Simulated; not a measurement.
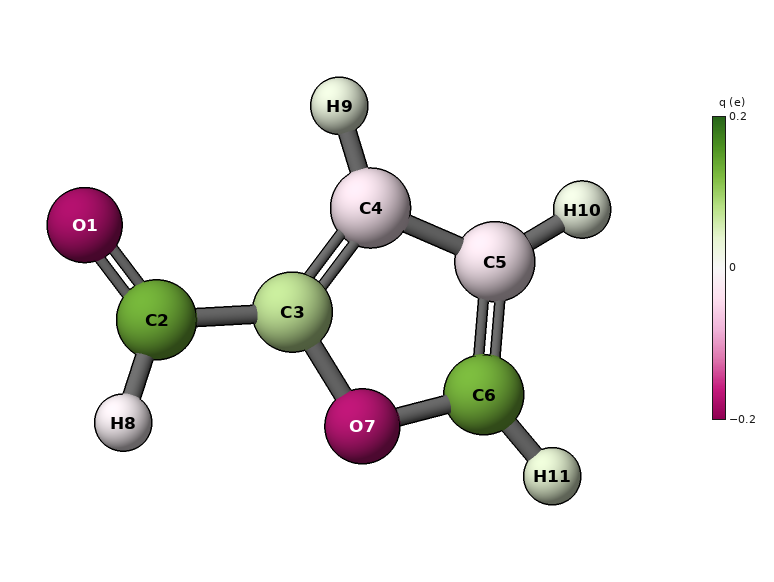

Atoms are coloured by their Mulliken charges. The computed structure is the end point of a PBE-D4/def2-SVP optimisation. No frequency run is at hand to confirm it as a minimum. Properties computed with RKS PBE-D4/def2-SVP.

Give the Mulliken charges atom by atom.

```json
{"atom": "O1", "value (e)": "−0.18"}
{"atom": "C2", "value (e)": "0.13"}
{"atom": "C3", "value (e)": "0.07"}
{"atom": "C4", "value (e)": "−0.03"}
{"atom": "C5", "value (e)": "−0.02"}
{"atom": "C6", "value (e)": "0.12"}
{"atom": "O7", "value (e)": "−0.17"}
{"atom": "H8", "value (e)": "−0.01"}
{"atom": "H9", "value (e)": "0.02"}
{"atom": "H10", "value (e)": "0.02"}
{"atom": "H11", "value (e)": "0.03"}
```

Mulliken values depend strongly on the basis set and can even reverse the polarity of a bond.

Time and hardware: a run of the calculation behind this (11 atoms in its input) took 12 s of wall time on 4 threads of Arm Neoverse V1. The host was shared, so the time is rough. The program was a development build.
